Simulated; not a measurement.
# Be(0001) with 2 thermally displaced layers, 2x2: scattering by thermal displacements, part 3 of 3

How much do lattice vibrations at 300 K scatter the electrons of Be? Layers with random displacements are laid between perfect leads, and the resistance is followed against their length. The measured value for the pure metal at this temperature is 3.76 µΩ cm (CRC Handbook of Chemistry and Physics, 84th ed., 2003, Electrical Resistivity of Pure Metals).

unnamed code; plane-wave DFT, PBE, PAW files; ballistic transport by layer matching (Landauer), zero bias; PAW set soft_1.

So far, open channels per spin nearest the Fermi level: step 2 (with 2 displaced layers) 0.556.

### Step 4. With 10 displaced layers

System of this step: Be(0001) with 10 thermally displaced layers, 2x2. The cell holds 80 atoms: 80 Be. Its edges and angles: a = 4.573 Å, b = 4.573 Å, c = 35.833 Å, α = 90.0°, β = 90.0°, γ = 120.0°. It derives from Be. Regions: lead, 40 atoms (40 Be); scattering region, 40 atoms (40 Be). The structure is stacked along c, and the current runs across the ab planes.

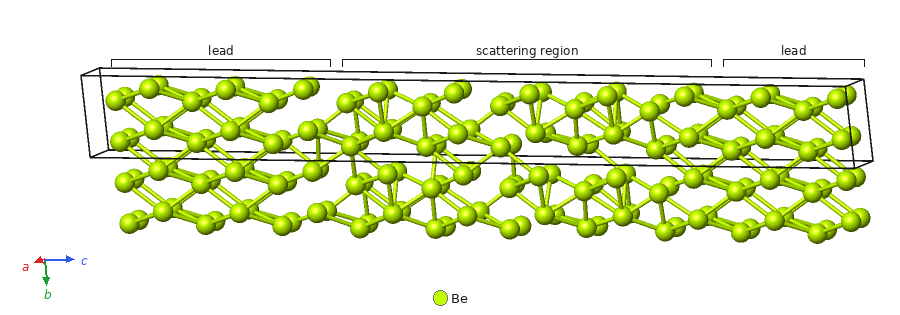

The cell of this step (beryllium green). Bonds to atoms that aren't drawn are left out. 1×2×1 cells are drawn.

Contents of input.yaml:

```yaml
crystal:
  lattice:
    - [4.5732, 0.0, 0.0]
    - [-2.2866, 3.9605073766, 0.0]
    - [0.0, 0.0, 35.833]
  atoms:
    - { symbol: Be, position: [0.1666666667, 0.3333333333, 0.025] }
    - { symbol: Be, position: [0.1666666667, 0.8333333333, 0.025] }
    - { symbol: Be, position: [0.6666666667, 0.3333333333, 0.025] }
    - { symbol: Be, position: [0.6666666667, 0.8333333333, 0.025] }
    - { symbol: Be, position: [0.3333333333, 0.1666666667, 0.075] }
    - { symbol: Be, position: [0.3333333333, 0.6666666667, 0.075] }
    - { symbol: Be, position: [0.8333333333, 0.1666666667, 0.075] }
    - { symbol: Be, position: [0.8333333333, 0.6666666667, 0.075] }
    - { symbol: Be, position: [0.1666666667, 0.3333333333, 0.125] }
    - { symbol: Be, position: [0.1666666667, 0.8333333333, 0.125] }
    - { symbol: Be, position: [0.6666666667, 0.3333333333, 0.125] }
    - { symbol: Be, position: [0.6666666667, 0.8333333333, 0.125] }
    - { symbol: Be, position: [0.3333333333, 0.1666666667, 0.175] }
    - { symbol: Be, position: [0.3333333333, 0.6666666667, 0.175] }
    - { symbol: Be, position: [0.8333333333, 0.1666666667, 0.175] }
    - { symbol: Be, position: [0.8333333333, 0.6666666667, 0.175] }
    - { symbol: Be, position: [0.1666666667, 0.3333333333, 0.225] }
    - { symbol: Be, position: [0.1666666667, 0.8333333333, 0.225] }
    - { symbol: Be, position: [0.6666666667, 0.3333333333, 0.225] }
    - { symbol: Be, position: [0.6666666667, 0.8333333333, 0.225] }
    - { symbol: Be, position: [0.3310167434, 0.1578199616, 0.2727602432] }
    - { symbol: Be, position: [0.3187923524, 0.674261659, 0.2766527616] }
    - { symbol: Be, position: [0.8230673437, 0.1504341796, 0.2764579282] }
    - { symbol: Be, position: [0.8111929151, 0.6558929816, 0.2760370627] }
    - { symbol: Be, position: [0.1401430482, 0.3391709586, 0.3240286946] }
    - { symbol: Be, position: [0.1675246752, 0.8321895654, 0.325337519] }
    - { symbol: Be, position: [0.670020629, 0.3218751894, 0.327372955] }
    - { symbol: Be, position: [0.6825413314, 0.8460812182, 0.3269452532] }
    - { symbol: Be, position: [0.3500152485, 0.1794197795, 0.3751262368] }
    - { symbol: Be, position: [0.3136442274, 0.6646262818, 0.3737149565] }
    - { symbol: Be, position: [0.8166696491, 0.1705716078, 0.3740505564] }
    - { symbol: Be, position: [0.8119793399, 0.6509080523, 0.3754482405] }
    - { symbol: Be, position: [0.1813502315, 0.3533142305, 0.4249767633] }
    - { symbol: Be, position: [0.1908921813, 0.854520033, 0.4269207079] }
    - { symbol: Be, position: [0.644999404, 0.3518974109, 0.4255671451] }
    - { symbol: Be, position: [0.6750160111, 0.8389421767, 0.4256391816] }
    - { symbol: Be, position: [0.3348013786, 0.1612438761, 0.4718243827] }
    - { symbol: Be, position: [0.3258364584, 0.6545231507, 0.4768038083] }
    - { symbol: Be, position: [0.8301855201, 0.1679278887, 0.4735812088] }
    - { symbol: Be, position: [0.8265648635, 0.6664924146, 0.4725195122] }
    - { symbol: Be, position: [0.1697997241, 0.3317306967, 0.5230199188] }
    - { symbol: Be, position: [0.13916233, 0.8410849943, 0.5245030524] }
    - { symbol: Be, position: [0.6579476434, 0.3297652932, 0.5280334062] }
    - { symbol: Be, position: [0.6666693973, 0.8346420564, 0.5225166772] }
    - { symbol: Be, position: [0.3618194012, 0.1805289144, 0.5767817175] }
    - { symbol: Be, position: [0.3408819464, 0.6805163257, 0.575619459] }
    - { symbol: Be, position: [0.8402069957, 0.1643671962, 0.5725386952] }
    - { symbol: Be, position: [0.8321780178, 0.6374315265, 0.5745993201] }
    - { symbol: Be, position: [0.156112308, 0.3175768484, 0.626023879] }
    - { symbol: Be, position: [0.1607451087, 0.8267327271, 0.6258681046] }
    - { symbol: Be, position: [0.670923761, 0.3543193133, 0.625586909] }
    - { symbol: Be, position: [0.6457722931, 0.8039575996, 0.6228161303] }
    - { symbol: Be, position: [0.3471719062, 0.1659020942, 0.6745271981] }
    - { symbol: Be, position: [0.3451450752, 0.6472872286, 0.6740219865] }
    - { symbol: Be, position: [0.8315791235, 0.1755255866, 0.6738919359] }
    - { symbol: Be, position: [0.8131809097, 0.6424146013, 0.6762179699] }
    - { symbol: Be, position: [0.1736159937, 0.3261357977, 0.7252727679] }
    - { symbol: Be, position: [0.1461884825, 0.8262047486, 0.7273010957] }
    - { symbol: Be, position: [0.6858962056, 0.3682404182, 0.7236854352] }
    - { symbol: Be, position: [0.672782576, 0.8303794525, 0.725944882] }
    - { symbol: Be, position: [0.3333333333, 0.1666666667, 0.775] }
    - { symbol: Be, position: [0.3333333333, 0.6666666667, 0.775] }
    - { symbol: Be, position: [0.8333333333, 0.1666666667, 0.775] }
    - { symbol: Be, position: [0.8333333333, 0.6666666667, 0.775] }
    - { symbol: Be, position: [0.1666666667, 0.3333333333, 0.825] }
    - { symbol: Be, position: [0.1666666667, 0.8333333333, 0.825] }
    - { symbol: Be, position: [0.6666666667, 0.3333333333, 0.825] }
    - { symbol: Be, position: [0.6666666667, 0.8333333333, 0.825] }
    - { symbol: Be, position: [0.3333333333, 0.1666666667, 0.875] }
    - { symbol: Be, position: [0.3333333333, 0.6666666667, 0.875] }
    - { symbol: Be, position: [0.8333333333, 0.1666666667, 0.875] }
    - { symbol: Be, position: [0.8333333333, 0.6666666667, 0.875] }
    - { symbol: Be, position: [0.1666666667, 0.3333333333, 0.925] }
    - { symbol: Be, position: [0.1666666667, 0.8333333333, 0.925] }
    - { symbol: Be, position: [0.6666666667, 0.3333333333, 0.925] }
    - { symbol: Be, position: [0.6666666667, 0.8333333333, 0.925] }
    - { symbol: Be, position: [0.3333333333, 0.1666666667, 0.975] }
    - { symbol: Be, position: [0.3333333333, 0.6666666667, 0.975] }
    - { symbol: Be, position: [0.8333333333, 0.1666666667, 0.975] }
    - { symbol: Be, position: [0.8333333333, 0.6666666667, 0.975] }
kpoints:
  mp_grid: { grid: [6, 6, 1] }
hamiltonian:
  xc: pbe
  pseudopotentials: { kind: paw, paw: { folder: soft_1 } }
scf:
  occupations: { method: fermi_dirac, width: 0.1 }
output:
  transmission:
    leads: [[0, 8]]
    kmesh: [12, 12]
    e_range: [-0.05, 0.05]
    de: 0.05
  write_potential: true
  write_density: true
  volumetric_format: npy
```

The run is started by

```sh
$ dft run input.yaml --threads 4 --pin off --max-ram 15360MiB --backend cpu --events-out ev --progress --plain --runs-dir out
```

Numbers of over 12 decimals in the logs are rounded to 6 here.

The program printed:

```text
[...]
Crystal: 80 atoms, lattice volume = 649.014 Å³
Basis set: ecut = 420 eV, 12797 PW (Γ)
Bands: 160, of which v1, the nominal top of the filled ones, is band 80 counted from 1 (79 counted from 0)
Symmetry: 1 space group operations
[...]
k-points: 20 of 36 (time reversal used)
[...]
SCF iter   1: F=—  HF=-7422.035942 eV  |F-HF|=—  |Δ(HF+E_count)|=         —  Δρ=1.76e-2  dr2=2.91e0  ethr=3.10e-3  ⟨swp⟩=8.9  Hψ=20966  notcnv=0  defer=307
[...]
SCF iter   9: F=-7419.657638 eV  HF=-7419.657638 eV  |F-HF|=3.60e-8  |Δ(HF+E_count)|=   6.51e-8  Δρ=5.44e-7  dr2=3.72e-8  ethr=6.25e-11  ⟨swp⟩=11.0  Hψ=15740  notcnv=0
SCF 1 converged in 9 iterations: F = -7419.657638 eV  dr2 = 3.72e-8
[...]
transmission: 339 of 3330 steps passed
transmission: 672 of 3330 steps passed
[...]
transmission: 3330 of 3330 steps passed
SCF converged after 9 iterations
Free energy (F): -7419.657638 eV
[...]
Internal energy: -7419.561086 eV  (E = F + TS)
E sigma→0 (E₀):  -7419.609362 eV
Entropy (-TS):   -0.096552 eV (-1.207 meV/atom)
Fermi energy:    8.119456 eV
[...]
--- Band table (eV; the first three rows and the last of 20) ---
  k-point 0: bands = [... 76 lower, 4.9355, 4.9985, 5.0268, 5.1511, 8.9268, 9.1987, 9.2283, 9.2693, ... 76 higher]
  k-point 1: bands = [... 76 lower, 5.7484, 6.1635, 6.2145, 6.3537, 8.9874, 9.2930, 9.3083, 9.3765, ... 76 higher]
  k-point 2: bands = [... 76 lower, 6.9519, 7.0491, 7.1391, 7.6088, 8.3013, 9.1355, 9.2945, 9.3435, ... 76 higher]
  k-point 19: bands = [... 76 lower, 8.0016, 8.0269, 8.6297, 8.6302, 9.1481, 9.2125, 9.5733, 9.6318, ... 76 higher]
--- Transmission ---
  basis      : 163 plane waves across, 45 finite elements along
  points     : 74, standing for a mesh of 12 x 12
[...]
channels       : 4.722222e-1 a spin
[...]
slowest decay  : 0.0097 /Å at (-0.4167, 0.0833)
  junction   : crystal 0 to crystal 0, 0.65 to 32.90 Å
    transmission   : 4.546883e-1 a spin
[...]
```

Elapsed: 4.8 min, on 4 threads of Arm Neoverse V1, shared host; peak memory 3 GiB.

This step gave:

| Item | Value |
| --- | --- |
| free energy | -7419.6576 eV |
| energy at zero smearing | -7419.6094 eV |
| Fermi energy | 8.119 eV |
| transmission per spin nearest the Fermi level | 0.4547 |
| open channels per spin nearest the Fermi level | 0.4722 |
| step of the lead's potential | 3.6 meV |

Per spin. Transmission, zone mean against energy, zero at the Fermi level:

```tsv
energy (eV)	transmission, zone mean
-0.0500	0.527
0.0000	0.455
0.0500	0.535
```

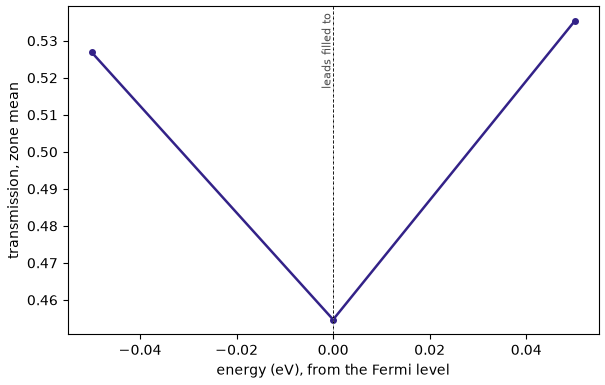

Transmission, zone mean against energy.

Over the solved energies the transmission per spin lies between 0.455 and 0.535, out of 0.528 channels of the lead on average (up to 0.556).

### Step 5. The fit

This step: plane-wave DFT, PBE, PAW files; ballistic transport by layer matching (Landauer), zero bias; resistivity from the slope of the area resistance; PAW set soft_1.

This step gave:

```yaml
resistivity: 12.10 µΩ cm
intercept: 0.007822 fΩ m²
scatter_about_the_fit: 0.04296 fΩ m²
```

Resistance, by row:

```tsv
run	length (Å)	T	channels N	RA (fΩ m²)
n2	3.583	0.5116	0.5139	0.02079
n6	10.75	0.5305	0.5556	0.1986
n10	17.92	0.5056	0.5278	0.1942
```

Area resistance against length of the displaced region:

```tsv
length of the displaced region (Å)	area resistance (fΩ m²)
3.58	0.0208
10.75	0.199
17.92	0.194
```

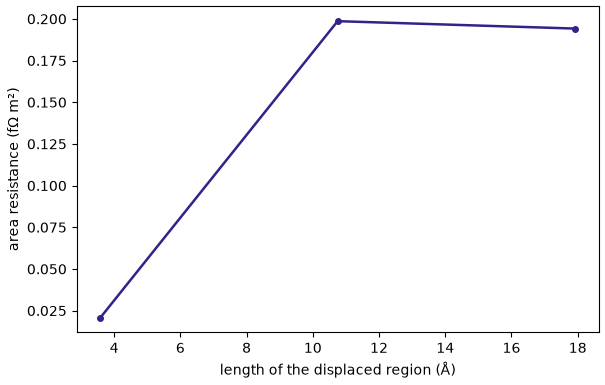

Area resistance against length of the displaced region.

The area resistance goes from 0.021 to 0.19 fΩ m² between 3.6 and 17.9 Å, a slope of 12 µΩ cm.

By hand from the end points: (0.1942 − 0.02079) fΩ m² / (17.92 − 3.58) Å = 12 µΩ cm, since 1 fΩ m² per Å is 1000 µΩ cm.

### Step 6. Summary of results

```yaml
resistivity_from_the_slope: 12.1 µΩ cm
area_resistance_over_3p58_a: 0.0208 fΩ m²
area_resistance_over_10p7_a: 0.199 fΩ m²
area_resistance_over_17p9_a: 0.194 fΩ m²
```

**Reading.** The slope gives 12 µΩ cm. The points scatter by 0.043 fΩ m² about the line, with one random draw a length in a 2x2 cell, so the slope is a rough value. The mean square of the displacements drawn is 0.73, 0.99 and 0.93 of the nominal one at the three lengths; with each resistance scaled back by that, the slope is 13 µΩ cm, the value used below. The lead's own channel count moves between the runs (0.514, 0.556 and 0.528), which shifts RA and the slope too. The current runs along the hexagonal axis, while the measured value below is not for that direction. Read with a model of isotropic scattering on a spherical Fermi surface and the lead's 0.22×10¹⁵ S/m², this slope means a mean free path near 335 Å; over these lengths the model's slope is 1.24 times its bulk resistivity, which would be 10 µΩ cm. This far under the Debye temperature the model doesn't describe a real metal: frozen displacements count zero-point motion as scattering and turn electrons through all angles, while in the metal the short-wave phonons freeze out. The measured value is 3.76 µΩ cm (CRC Handbook of Chemistry and Physics, 84th ed., 2003, Electrical Resistivity of Pure Metals); the scaled slope is 3.4 times that and the corrected value 2.7: clearly high.

[Logs are printed without paths, hosts, clocks, repeated set-up lines and the standing remarks that a program may print on its own settings, such as how far it seeks lower states.]

[Hosts, paths, dates, database ids (printed as entryN), source tags and the programs' standing remarks are cut or masked in the printed files.]
